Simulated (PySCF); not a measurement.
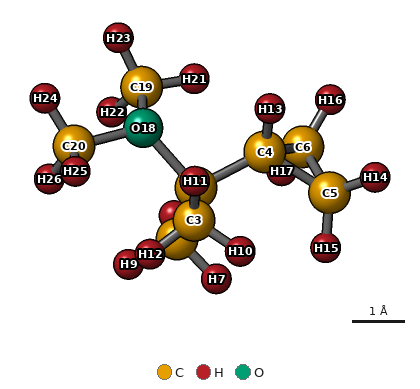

The structure as given in the input (ball-and-stick view, seen at a tilt; atoms are numbered from 1 in the order of the input).

# Geometry relaxation of C₈H₁₇O (charge +1)

- system: C₈H₁₇O, charge +1
- method: PBE0-D3(BJ)/def2-SVP geometry optimisation, gas phase (PySCF 2.14.0)

Output
```
step   0  E = -389.26822265  max force = 0.020358
step   1  E = -389.27267150  max force = 0.004124
step   2  E = -389.27288180  max force = 0.001237
step   3  E = -389.27291098  max force = 0.000463
step   4  E = -389.27291826  max force = 0.000294
optimisation converged
```

Trajectory as extended XYZ (Å, eV, eV/Å), 4 of the 5 frames kept, from step=0 to step=4
```
26
Properties=species:S:1:pos:R:3:forces:R:3 step=0 energy=-10592.52787
C    -0.4531    1.2706   -0.8749   -0.1047  -0.0522   0.6983
C    -0.5714    0.3007    0.2824    0.3147  -1.0469  -0.7273
C    -1.6535   -0.7422    0.0353    0.1943   0.4993   0.2831
C     0.7100   -0.4106    0.6722   -0.0415   0.3386  -0.1966
C     1.5261   -1.1471   -0.3542   -0.0730   0.5220   0.3806
C     2.0912    0.0652    0.3110   -0.2670  -0.4145  -0.0715
H    -0.1079    0.7279   -1.7507    0.1327  -0.2539  -0.3101
H     0.2559    2.0699   -0.6791    0.3034   0.3049   0.0136
H    -1.4179    1.7035   -1.1277   -0.3432   0.1610  -0.1435
H    -1.2603   -1.4788   -0.6611    0.1800  -0.1936  -0.2533
H    -1.9078   -1.2678    0.9526   -0.0911  -0.2470   0.3562
H    -2.5500   -0.3197   -0.4100   -0.3862   0.1411  -0.1495
H     0.6050   -0.9140    1.6274   -0.0254  -0.2311   0.3291
H     1.9137   -2.1159   -0.0833    0.1419  -0.4749   0.1987
H     1.2420   -1.0747   -1.3917   -0.1486   0.1083  -0.5538
H     2.8752   -0.0706    1.0404    0.3410  -0.0882   0.3697
H     2.2090    0.9571   -0.2836   -0.0118   0.4390  -0.3320
O    -0.9826    1.0605    1.5699    0.0059   0.5252  -0.5188
C    -0.0155    2.0280    2.0240    0.4756   0.2110   0.5406
C    -2.2951    1.6526    1.5604   -0.5960  -0.0280   0.2546
H     0.9805    1.6043    1.9222    0.1004  -0.2067  -0.0730
H    -0.0861    2.9624    1.4655   -0.1705   0.1222  -0.2726
H    -0.2152    2.2191    3.0784   -0.1452  -0.0414   0.2266
H    -2.4900    2.0310    2.5637    0.0762   0.0226   0.2579
H    -3.0304    0.8864    1.3309   -0.0500  -0.2605  -0.0606
H    -2.3654    2.4745    0.8463    0.1880   0.1438  -0.2466
26
Properties=species:S:1:pos:R:3:forces:R:3 step=1 energy=-10592.64893
C    -0.4355    1.2198   -0.9123    0.0277  -0.0082  -0.1517
C    -0.5561    0.2520    0.2339   -0.0344   0.1526   0.1870
C    -1.6680   -0.7536    0.0700   -0.0450  -0.1033  -0.0662
C     0.7077   -0.4187    0.6836    0.0177  -0.0686   0.1020
C     1.5585   -1.1347   -0.3310    0.0292  -0.0941  -0.0818
C     2.0982    0.0665    0.3623    0.0625   0.0729  -0.0463
H    -0.0978    0.6646   -1.8011   -0.0211   0.0321   0.0195
H     0.2970    2.0175   -0.7283   -0.0075  -0.0274   0.0068
H    -1.4046    1.6682   -1.1731    0.0155  -0.0126   0.0116
H    -1.3092   -1.5006   -0.6538   -0.0357   0.0125   0.0081
H    -1.8815   -1.2881    1.0073    0.0352   0.0194  -0.0089
H    -2.5928   -0.3256   -0.3409    0.0296  -0.0048   0.0133
H     0.5788   -0.9505    1.6341   -0.0089   0.0173  -0.0440
H     1.9364   -2.1228   -0.0541   -0.0280   0.0381  -0.0028
H     1.2953   -1.0435   -1.3900    0.0253   0.0099   0.0470
H     2.8706   -0.0702    1.1246   -0.0411  -0.0040  -0.0032
H     2.2160    0.9787   -0.2309   -0.0041  -0.0410   0.0289
O    -0.9860    1.1303    1.5141   -0.0376   0.1126  -0.0583
C    -0.0102    2.0832    2.0173   -0.1625  -0.1373  -0.0992
C    -2.3288    1.6796    1.5409    0.2121  -0.0754   0.0008
H     0.9708    1.6161    1.9196    0.0578   0.0274   0.0217
H    -0.0806    3.0130    1.4363    0.0580   0.0225   0.0381
H    -0.2560    2.2528    3.0708    0.0166   0.0301   0.0425
H    -2.4875    2.0548    2.5573   -0.0412   0.0263   0.0220
H    -3.0270    0.8679    1.3310   -0.0488   0.0006  -0.0028
H    -2.4072    2.4912    0.8043   -0.0712   0.0021   0.0158
26
Properties=species:S:1:pos:R:3:forces:R:3 step=3 energy=-10592.65545
C    -0.4084    1.2229   -0.9313   -0.0047  -0.0027   0.0194
C    -0.5519    0.2667    0.2263    0.0076  -0.0125  -0.0105
C    -1.6644   -0.7400    0.0434    0.0067   0.0117   0.0108
C     0.7008   -0.4191    0.6940    0.0011  -0.0003  -0.0112
C     1.5629   -1.1430   -0.3085   -0.0047   0.0113   0.0121
C     2.1035    0.0508    0.3990   -0.0108  -0.0073   0.0021
H    -0.0919    0.6566   -1.8189   -0.0010  -0.0044  -0.0007
H     0.3442    2.0018   -0.7514    0.0027   0.0005  -0.0010
H    -1.3674    1.6951   -1.1855    0.0011   0.0037  -0.0017
H    -1.3146   -1.4670   -0.7031    0.0038   0.0011   0.0000
H    -1.8628   -1.2953    0.9712   -0.0075  -0.0033  -0.0030
H    -2.5932   -0.3026   -0.3456   -0.0020   0.0010  -0.0009
H     0.5490   -0.9526    1.6384   -0.0010  -0.0004   0.0014
H     1.9197   -2.1358   -0.0264    0.0003  -0.0043  -0.0013
H     1.3245   -1.0412   -1.3706    0.0018   0.0002  -0.0054
H     2.8538   -0.0970    1.1798    0.0008  -0.0013   0.0015
H     2.2428    0.9619   -0.1882    0.0064   0.0041  -0.0015
O    -0.9919    1.1488    1.4890   -0.0010   0.0111  -0.0235
C    -0.0251    2.0966    2.0043    0.0205   0.0103   0.0161
C    -2.3426    1.6627    1.5427   -0.0238  -0.0048   0.0075
H     0.9609    1.6336    1.9243   -0.0050  -0.0007  -0.0005
H    -0.0755    3.0322    1.4301   -0.0047  -0.0047  -0.0010
H    -0.2792    2.2696    3.0569   -0.0015  -0.0039  -0.0053
H    -2.4916    2.0511    2.5569    0.0070  -0.0009  -0.0045
H    -3.0306    0.8334    1.3650    0.0043  -0.0013   0.0031
H    -2.4747    2.4616    0.7995    0.0036  -0.0023  -0.0020
26
Properties=species:S:1:pos:R:3:forces:R:3 step=4 energy=-10592.65565
C    -0.3915    1.2294   -0.9324   -0.0045  -0.0018   0.0110
C    -0.5498    0.2717    0.2219    0.0036  -0.0081  -0.0151
C    -1.6666   -0.7276    0.0255    0.0048   0.0076   0.0067
C     0.6946   -0.4234    0.6976    0.0029   0.0015  -0.0077
C     1.5619   -1.1488   -0.2991   -0.0032   0.0081   0.0091
C     2.1030    0.0386    0.4185   -0.0066  -0.0046   0.0011
H    -0.0823    0.6610   -1.8212    0.0014  -0.0015  -0.0023
H     0.3711    1.9977   -0.7499    0.0040   0.0007   0.0021
H    -1.3437    1.7154   -1.1863   -0.0016   0.0032  -0.0011
H    -1.3168   -1.4487   -0.7266    0.0031  -0.0011   0.0002
H    -1.8717   -1.2914    0.9466   -0.0066  -0.0032   0.0013
H    -2.5916   -0.2821   -0.3630   -0.0024   0.0033  -0.0035
H     0.5311   -0.9589    1.6389   -0.0018  -0.0025   0.0028
H     1.9094   -2.1451   -0.0178    0.0008  -0.0052  -0.0001
H     1.3352   -1.0411   -1.3631    0.0000   0.0016  -0.0055
H     2.8439   -0.1169    1.2066    0.0028  -0.0026   0.0026
H     2.2553    0.9506   -0.1641    0.0030   0.0048  -0.0019
O    -0.9935    1.1531    1.4815    0.0019  -0.0087   0.0050
C    -0.0294    2.1017    2.0003    0.0088   0.0106   0.0052
C    -2.3486    1.6542    1.5440   -0.0122   0.0022  -0.0020
H     0.9575    1.6409    1.9190   -0.0007  -0.0017  -0.0027
H    -0.0820    3.0388    1.4290   -0.0044   0.0006  -0.0028
H    -0.2841    2.2703    3.0532   -0.0004  -0.0023   0.0003
H    -2.4894    2.0535    2.5550    0.0037   0.0014   0.0001
H    -3.0300    0.8160    1.3847    0.0005  -0.0029   0.0020
H    -2.4973    2.4427    0.7929    0.0034   0.0006  -0.0047
```

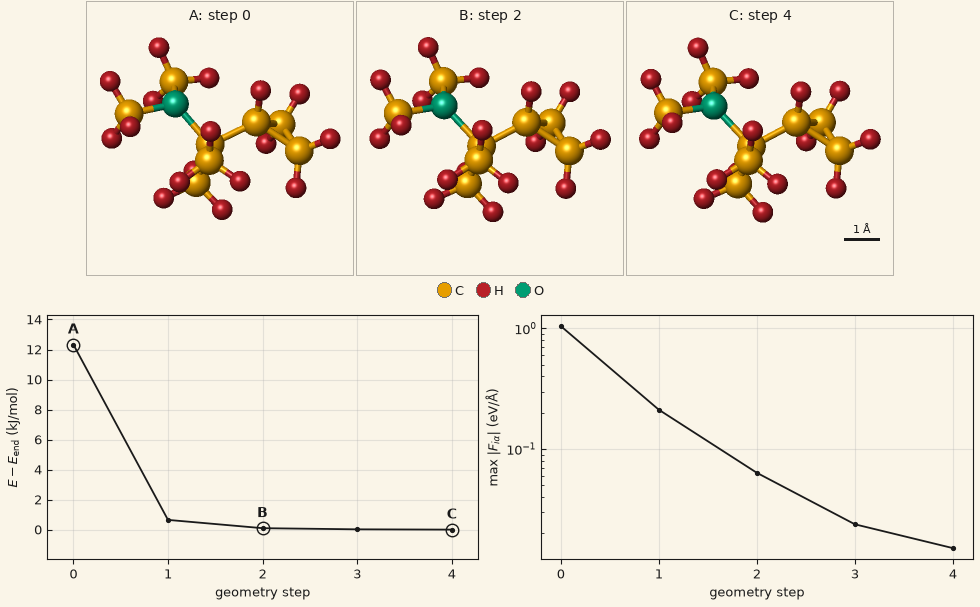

Frames of the relaxation (ball-and-stick view, seen at a tilt) above the curves, on which the letters mark them (steps are counted from 0).

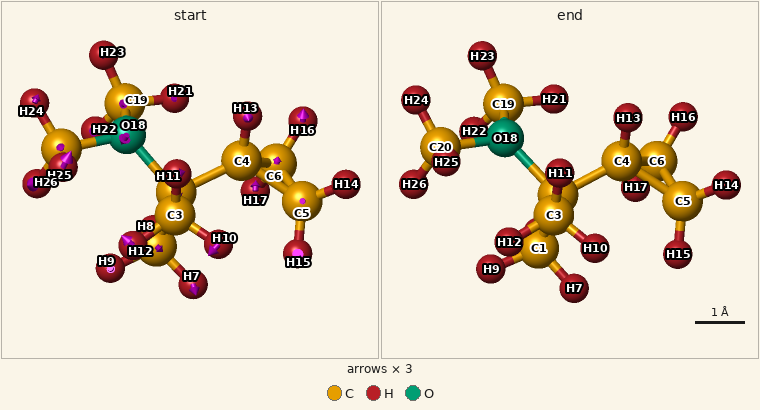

Before (left) and after (right) the relaxation, at one scale (ball-and-stick view, seen at a tilt). The pink arrows give the displacements, magnified 3 times. The energy falls by 12.3 kJ/mol in 4 geometry steps. The largest force component goes from 1 to 0.015 eV/Å. The atom that moves furthest after the best rigid fit is H25 (0.15 Å). Largest moves by element: H 0.15 Å, O 0.10 Å, C 0.07 Å. Distances before and after: C2–O18 1.551 → 1.600 Å, C5–H14 1.078 → 1.092 Å, C2–C4 1.517 → 1.503 Å, C2–C3 1.523 → 1.511 Å. Among the angles that change: C1–C2–O18 110.0° → 106.4°, C2–O18–C20 116.0° → 119.0°, C2–O18–C19 114.4° → 117.3°. (Atoms are counted from 1 in the order of the input.)

This output came from the following input.

The input
```
{"job": {"xc": "PBE0", "basis": "def2-SVP", "d3": "d3bj", "grid": 1, "kind": "geom"}, "charge": 1, "multiplicity": 1}
C     -0.453051     1.270595    -0.874855
C     -0.571427     0.300660     0.282370
C     -1.653539    -0.742197     0.035260
C      0.710033    -0.410619     0.672210
C      1.526136    -1.147152    -0.354179
C      2.091239     0.065186     0.310994
H     -0.107852     0.727916    -1.750653
H      0.255930     2.069949    -0.679109
H     -1.417883     1.703554    -1.127700
H     -1.260312    -1.478808    -0.661143
H     -1.907749    -1.267851     0.952576
H     -2.549961    -0.319752    -0.410038
H      0.605007    -0.913983     1.627377
H      1.913712    -2.115875    -0.083279
H      1.241986    -1.074712    -1.391712
H      2.875239    -0.070644     1.040369
H      2.208984     0.957123    -0.283609
O     -0.982616     1.060457     1.569913
C     -0.015553     2.027955     2.024051
C     -2.295091     1.652647     1.560413
H      0.980522     1.604297     1.922177
H     -0.086074     2.962435     1.465530
H     -0.215177     2.219104     3.078429
H     -2.489992     2.031037     2.563688
H     -3.030384     0.886414     1.330872
H     -2.365389     2.474554     0.846258
```

The first line tells a small driver script what to run in PySCF; the rest is the geometry in Å.

Command:
```bash
OMP_NUM_THREADS=1 python <driver script> task.json out
```

Key numbers

- outcome: converged
- total energy: −389.272918 hartree
- point group: C1
- hardware: 1 CPU thread, shared host
- wall time: 2.1 min
- peak memory: 1.1 GiB

Hardware: one thread of Arm Neoverse V2. The machine was shared with other jobs.
